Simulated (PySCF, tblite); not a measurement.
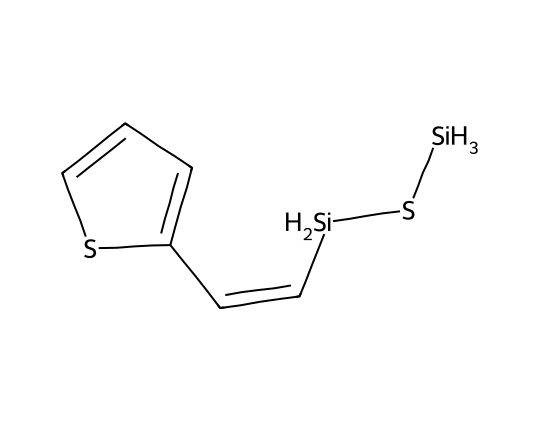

Skeletal drawing of a molecule.

Transcribe the drawing into SMILES.

Answer. [SiH3]S[SiH2]/C=C\c1cccs1

Give the formula, hydrogens included.

Answer. C6H10S2Si2.

An optimisation with GFN2-xTB gave a structure of which point group?

Answer. C1. Other conformers may differ.

The parts below concern this one geometry. Atoms keep their numbers from picture to picture. The geometry was computed by an optimisation with GFN2-xTB. A GFN2-xTB frequency run at this geometry shows a minimum.

## Shape

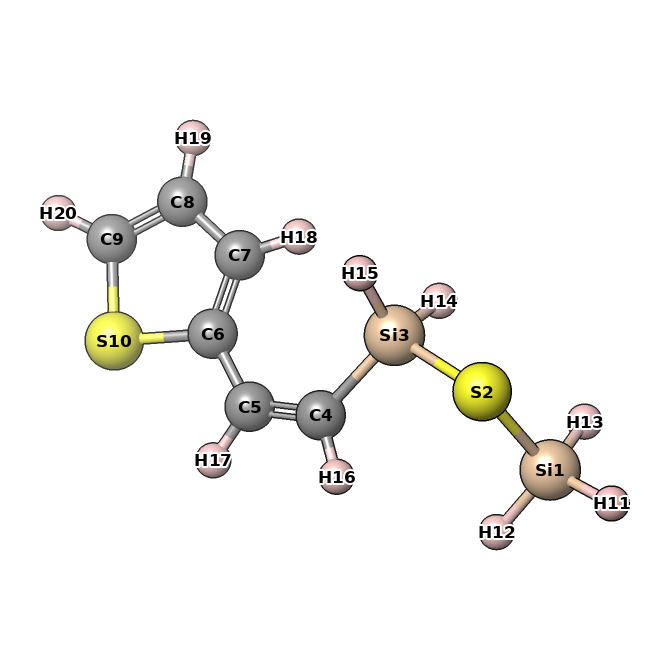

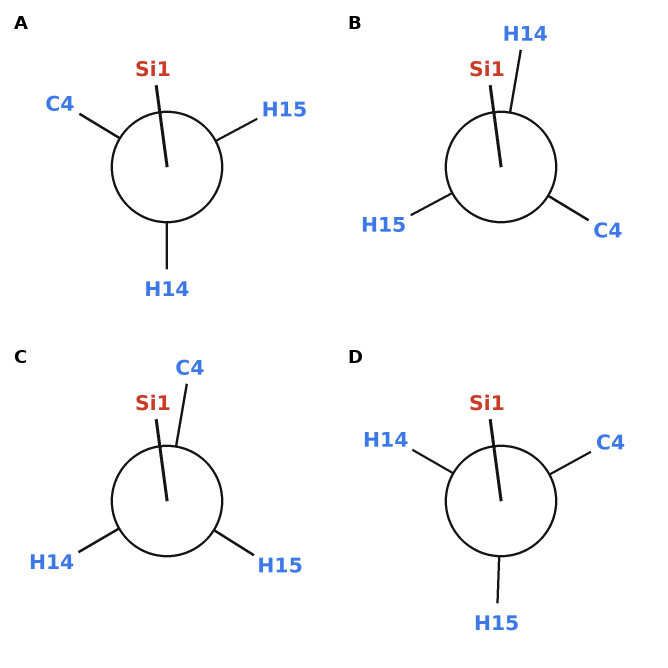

Atoms fade into the background with distance from the viewer. Bonds that would overlap in a projection are set slightly apart. A GFN2-xTB frequency run at this geometry shows a minimum.

Which Newman projection shows the view along S2–Si3, with S2 in front?

Answer. D. The torsion angle Si1–S2–Si3–C4 is 69°, synclinal (gauche).

## NMR shielding

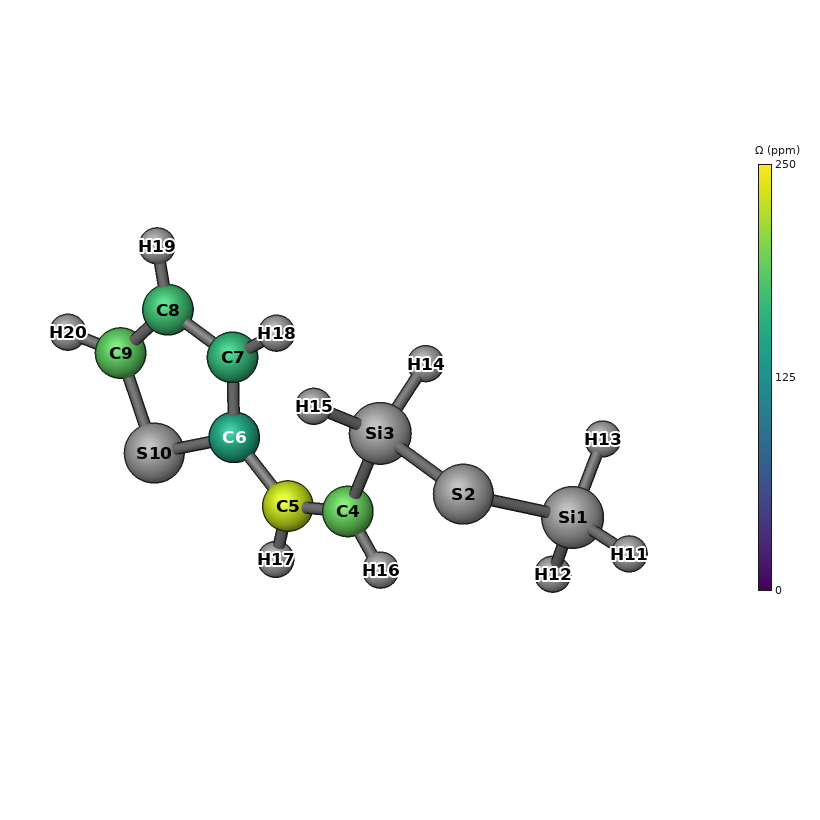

The C atoms are coloured by the span of their shielding tensor. A GFN2-xTB frequency run at this geometry shows a minimum. Level of theory: GIAO PBE0/pcSseg-1 NMR shielding, non-relativistic, gas phase (PySCF 2.14.0). Principal shieldings σ11 ≤ σ22 ≤ σ33, span Ω = σ33 − σ11, skew κ = 3(σiso − σ22)/Ω.

Which C atom has the most anisotropic shielding?

Answer. C5, with a span of 229 ppm.

Give the shielding tensors of the C atoms.

```
atom    σ11   σ22    σ33  σiso      Ω      κ
  C4  −38.7  66.9  153.6  60.6  192.3  −0.10
  C5  −78.1  47.0  151.2  40.0  229.4  −0.09
  C6  −33.0  13.3  118.2  32.8  151.1   0.39
  C7  −12.0  33.1  154.3  58.5  166.2   0.46
  C8  −25.7  39.9  147.5  53.9  173.2   0.24
  C9  −43.1  48.9  144.9  50.2  188.0   0.02
```

Shieldings and span in ppm.

## Electronic properties

A GFN2-xTB frequency run at this geometry shows a minimum. Level of theory: PBE0/pcSseg-1, gas phase (PySCF 2.14.0).

What is the LUMO energy (Kohn–Sham orbital)?

Answer. −1.75 eV.

What is the dipole moment?

Answer. 2.45 D.

Give the HOMO energy (Kohn–Sham orbital) at this level.

Answer. −6.65 eV.

## Charges

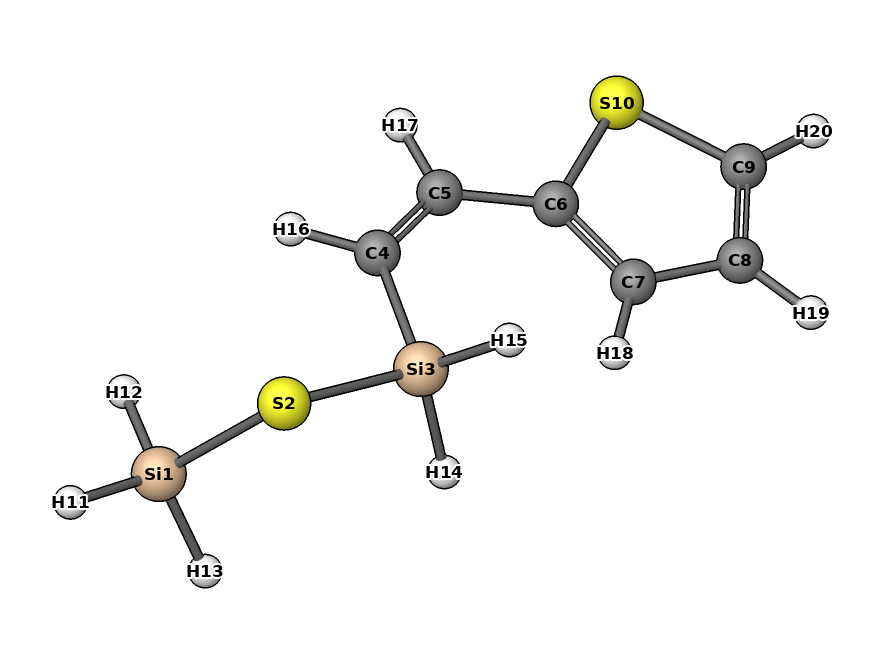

The questions are on IAO charges. A GFN2-xTB frequency run at this geometry shows a minimum. Level of theory: PBE0/pcSseg-1, gas phase (PySCF 2.14.0).

Give the IAO charges atom by atom.

```tsv
atom	value (e)
Si1	0.55
S2	−0.43
Si3	0.68
C4	−0.46
C5	−0.11
C6	−0.15
C7	−0.18
C8	−0.18
C9	−0.31
S10	0.34
H11	−0.10
H12	−0.12
H13	−0.12
H14	−0.12
H15	−0.10
H16	0.17
H17	0.15
H18	0.16
H19	0.17
H20	0.18
```

The geometry is semi-empirical. Around Si such bond lengths and angles can be off by a tenth of an ångström or more and by several degrees, and values that hang on the shape move with them.

Wall time with 20 atoms in the input: PBE0/pcSseg-1 NMR shielding in PySCF, 88 s, on one thread of Arm Neoverse V1. The hosts were shared with other jobs, which can slow a run.
